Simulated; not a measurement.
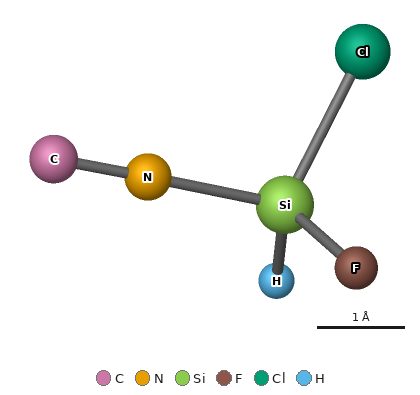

*The structure (ball-and-stick view, seen at a tilt).*

Bond lengths as drawn: Cl–Si 2.04 Å, C–N 1.18 Å, F–Si 1.61 Å, H–Si 1.47 Å and N–Si 1.74 Å.

CHClFNSi: single-point calculation

The run: single-point calculation of CHClFNSi. Method and program: r2SCAN/def2-SVP, RKS.

The geometry was optimised with B3LYP/def2-SVP.

### Log
```
Functional definition: r2SCAN
  name "r2SCAN"
  parameter k0 = 0.174
  parameter k1 = 0.065
  parameter a1 = 4.9479
  exchange = r2scan_x(k0 = k0, k1 = k1, a1 = a1)
  correlation = r2scan_c
927 factors; their error is unknown
mean field evaluation 1: about -25644.0796 eV, gradient 4.6e1 eV
mean field evaluation 2: about -25638.1789 eV, gradient 7.3e1 eV
mean field evaluation 4: about -25648.1004 eV, gradient 5.5e0 eV
mean field evaluation 8: about -25648.1021 eV, gradient 1.2e-1 eV
mean field evaluation 16: about -25648.1021 eV, gradient 2.5e-5 eV
mean field -25648.10213638 eV, -942.5503686039 hartree, gradient 2.5e-5 eV, S^2 0.000000; 0 other end points of the search recorded, 0 dependent functions left out
reference -25648.10214366 eV, -942.5503688714 hartree; 27, 27 occupied and 56, 56 virtual orbitals, 927 factors
Total energy: -25648.10214366 eV, -942.5503688714 hartree
```

The run was set up as follows.

### Input
```yaml
crystal:
  periodic: [false, false, false]
  atoms:
    - {symbol: C, position_ang: [0.526387, -1.721946, 0.709910]}
    - {symbol: N, position_ang: [0.212775, -0.704665, 0.195119]}
    - {symbol: Si, position_ang: [-0.290630, 0.768705, -0.574692]}
    - {symbol: F, position_ang: [0.947369, 1.276251, -1.468315]}
    - {symbol: Cl, position_ang: [-0.694787, 2.158762, 0.864993]}
    - {symbol: H, position_ang: [-1.455113, 0.512193, -1.431415]}
basis:
  gaussian: {orbitals: def2-SVP}
hamiltonian: {xc: {name: r2SCAN}}
```

Run as:
```bash
dft run in.yaml --threads 1 --pin off --max-ram 3480MiB --events-out events.jsonl --progress --plain --runs-dir runs
```

### Summary

| quantity | value |
| --- | --- |
| outcome | converged |
| total energy | −942.550369 hartree |
| basis functions | 83 |
| SCF solution under orbital rotations | stable |
| hardware | 1 thread of Arm Neoverse V1, 24 GiB of memory available, shared host |
| wall time | 4.2 s |
| peak memory | 0.12 GiB |
